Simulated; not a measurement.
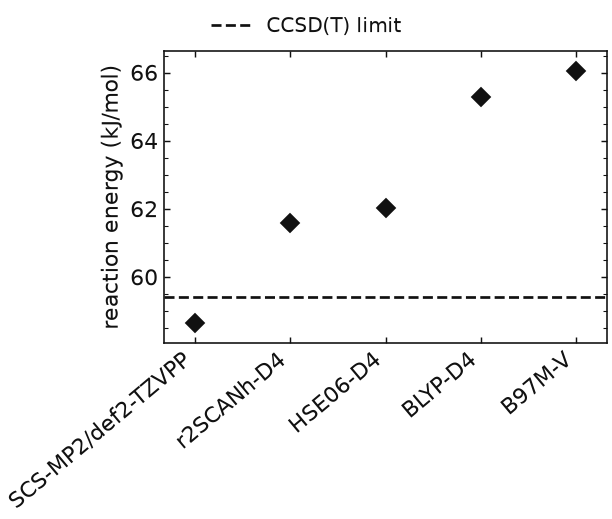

Electronic reaction energy of MgHF ([F][MgH]) + H₂O (O) → MgH₂O ([OH][MgH]) + HF (F) (SMILES in brackets) at several levels (functionals in def2-TZVPP unless a basis is named), isolated molecules at PBE0-D4 triple-zeta geometries, minima by their frequencies, no zero-point or thermal terms. The line is frozen-core CCSD(T) at the basis limit (MP2 extrapolated from triple and quadruple zeta, plus CCSD(T) less MP2 in a smaller set). The distance of SCS-MP2/def2-TZVPP to the limit includes basis error.

Which level comes closest to the line (CCSD(T) limit), and which misses most?

Closest SCS-MP2/def2-TZVPP (58.7 kJ/mol), against 59.4 kJ/mol; farthest B97M-V (66.0 kJ/mol).

What range do the values span, the line included?

From 58.7 kJ/mol (SCS-MP2/def2-TZVPP) to 66.0 kJ/mol (B97M-V).

Caveats: outer-core shells are correlated without core-valence functions, which makes the correlated values less sure.
